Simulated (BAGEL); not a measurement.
**Be2H4 ((HBe-mu-H)2) at HF/3-21G (density fitting with qzvpp-jkfit)**

Aim: the vertical ionisation energy of Be2H4 ((HBe-mu-H)2) at HF/3-21G (density fitting with qzvpp-jkfit), from 2 runs. 

Program for the calculation: BAGEL 1.2.2.

4 further runs of the same task are left out: 4 set aside as unsound or not needed.

## Step 1: Starting point

Be2H4: 6 atoms, total charge 0, spin state singlet. Geometry: a GFN2-xTB relaxation, a rough one for these elements and not checked as a minimum.

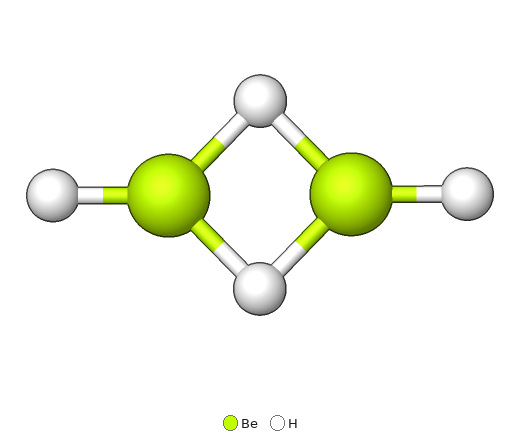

Viewed from a chosen angle; beryllium green, hydrogen white.

## Step 2: The energy at HF/3-21G (density fitting with qzvpp-jkfit)

hf.json

```json
{ "bagel": [

{
  "title": "molecule",
  "basis": "3-21g",
  "df_basis": "qzvpp-jkfit",
  "angstrom": "true",
  "geometry": [
    { "atom": "Be", "xyz": [      -0.467270,       0.905320,       0.084100 ] },
    { "atom": "H", "xyz": [      -1.048410,       2.053320,       0.200840 ] },
    { "atom": "H", "xyz": [      -0.946290,      -0.489430,       0.077920 ] },
    { "atom": "Be", "xyz": [       0.466060,      -0.904900,      -0.086820 ] },
    { "atom": "H", "xyz": [       1.050010,      -2.053650,      -0.189130 ] },
    { "atom": "H", "xyz": [       0.945900,       0.489340,      -0.086910 ] }
  ]
},

{
  "title": "hf"
},

{
  "title": "print",
  "file": "orbitals.molden",
  "orbitals": "true"
}

]}
```

The run is started by

```bash
BAGEL_NUM_THREADS=1 BAGEL hf.json > hf.out
```

What it wrote:

```text
* using 1 threads per process

  ===============================================================
  ===============================================================

  *** Geometry ***

  { "atom" : "Be", "xyz" : [     -0.883012,      1.710807,      0.158926 ] },
  { "atom" : "H", "xyz" : [     -1.981208,      3.880212,      0.379533 ] },
  { "atom" : "H", "xyz" : [     -1.788229,     -0.924889,      0.147247 ] },
  { "atom" : "Be", "xyz" : [      0.880726,     -1.710013,     -0.164066 ] },
  { "atom" : "H", "xyz" : [      1.984231,     -3.880836,     -0.357404 ] },
  { "atom" : "H", "xyz" : [      1.787492,      0.924719,     -0.164236 ] },

  Number of auxiliary basis functions:      174

  Since a DF basis is specified, we compute 2- and 3-index integrals:
    o Being stored without compression. Storage requirement is 0.001 GB

  Number of basis functions:       26
  Number of electrons      :       12

    * METHOD: MOLECULE                             0.02

  *** RHF ***

  === Nuclear Repulsion ===
    15.6068018000

      * DIIS with orbital gradients will be used.

  === RHF iteration (3-21g) ===
      0        -31.34725191          0.01832752           0.00
      1        -31.37472204          0.00430128           0.00
      2        -31.37676452          0.00030599           0.00
      3        -31.37678487          0.00002683           0.00
      4        -31.37678500          0.00000197           0.00
      5        -31.37678500          0.00000024           0.00
      6        -31.37678500          0.00000007           0.00
      7        -31.37678500          0.00000002           0.00
      8        -31.37678500          0.00000000           0.00
    * SCF iteration converged.

    * Permanent dipole moment:
           (    0.003276,    -0.001681,     0.008787) a.u.

    * METHOD: HF                                   0.03

    * METHOD: PRINT                                0.00

  ===============================================================
```

It took 0.2 s on 1 thread of Arm Neoverse V2, shared host.

## Step 3: The doublet cation, same level

input.json

```json
{ "bagel" : [

{
  "title" : "molecule",
  "basis" : "3-21g",
  "df_basis" : "qzvpp-jkfit",
  "angstrom" : "true",
  "geometry" : [
    { "atom" : "Be", "xyz" : [      -0.467270,       0.905320,       0.084100 ] },
    { "atom" : "H", "xyz" : [      -1.048410,       2.053320,       0.200840 ] },
    { "atom" : "H", "xyz" : [      -0.946290,      -0.489430,       0.077920 ] },
    { "atom" : "Be", "xyz" : [       0.466060,      -0.904900,      -0.086820 ] },
    { "atom" : "H", "xyz" : [       1.050010,      -2.053650,      -0.189130 ] },
    { "atom" : "H", "xyz" : [       0.945900,       0.489340,      -0.086910 ] }
  ]
},

{
  "title" : "uhf",
  "charge" : 1,
  "nopen" : 1
},

{
  "title" : "print",
  "file" : "orbitals.molden",
  "orbitals" : "true"
}

]}
```

The run is started by

```bash
BAGEL_NUM_THREADS=1 BAGEL input.json > input.out
```

What it wrote:

```text
* using 1 threads per process

  ===============================================================
  ===============================================================

  *** Geometry ***

  { "atom" : "Be", "xyz" : [     -0.883012,      1.710807,      0.158926 ] },
  { "atom" : "H", "xyz" : [     -1.981208,      3.880212,      0.379533 ] },
  { "atom" : "H", "xyz" : [     -1.788229,     -0.924889,      0.147247 ] },
  { "atom" : "Be", "xyz" : [      0.880726,     -1.710013,     -0.164066 ] },
  { "atom" : "H", "xyz" : [      1.984231,     -3.880836,     -0.357404 ] },
  { "atom" : "H", "xyz" : [      1.787492,      0.924719,     -0.164236 ] },

  Number of auxiliary basis functions:      174

  Since a DF basis is specified, we compute 2- and 3-index integrals:
    o Being stored without compression. Storage requirement is 0.001 GB

  Number of basis functions:       26
  Number of electrons      :       12

    * METHOD: MOLECULE                             0.02

  *** Open-shell HF ***

  === Nuclear Repulsion ===
    15.6068018000

      * DIIS with orbital gradients will be used.

  === UHF iteration (3-21g) ===
      0        -30.86927335          0.05129321           0.00
      1        -30.93922994          0.01054229           0.00
      2        -30.94447018          0.00300287           0.00
      3        -30.94553465          0.00053000           0.00
      4        -30.94564400          0.00010753           0.00
      5        -30.94564871          0.00004381           0.00
      6        -30.94564899          0.00003407           0.00
      7        -30.94564931          0.00001929           0.00
      8        -30.94564943          0.00001211           0.00
      9        -30.94564946          0.00000950           0.00
     10        -30.94564949          0.00000423           0.00
     11        -30.94564950          0.00000245           0.00
     12        -30.94564950          0.00000111           0.00
     13        -30.94564950          0.00000053           0.00
     14        -30.94564950          0.00000047           0.00
     15        -30.94564950          0.00000034           0.00
     16        -30.94564950          0.00000018           0.00
     17        -30.94564950          0.00000015           0.00
     18        -30.94564950          0.00000011           0.00
     19        -30.94564950          0.00000007           0.00
     20        -30.94564950          0.00000003           0.00
     21        -30.94564950          0.00000001           0.00
     22        -30.94564950          0.00000001           0.00
    * SCF iteration converged.

    * S^2 (UHF) is 0.7866

    * Permanent dipole moment:
           (    0.001279,    -0.001843,     0.013091) a.u.

    * METHOD: UHF                                  0.07

    * METHOD: PRINT                                0.00

  ===============================================================
```

Run time: 0.28 s. Hardware: 1 thread of Arm Neoverse V2, shared host.

## Step 4: Outcome

Level: HF/3-21G (density fitting with qzvpp-jkfit).

```
                                          quantity         value
                       singlet Be2H4: total energy  -31.37679 Eh
                      singlet Be2H4: dipole moment        0.02 D
                        singlet Be2H4: HOMO energy     -12.27 eV
                        singlet Be2H4: LUMO energy       0.69 eV
                      singlet Be2H4: HOMO–LUMO gap      12.96 eV
                      doublet cation: total energy  -30.94565 Eh
                              doublet cation: ⟨S²⟩         0.787
vertical ionisation energy (to the doublet cation)     11.732 eV
```

In words: The vertical ionisation energy comes to 11.73 eV (1132 kJ/mol). −ε(HOMO) before ionisation, 12.27 eV, is 0.54 eV above this ionisation energy.
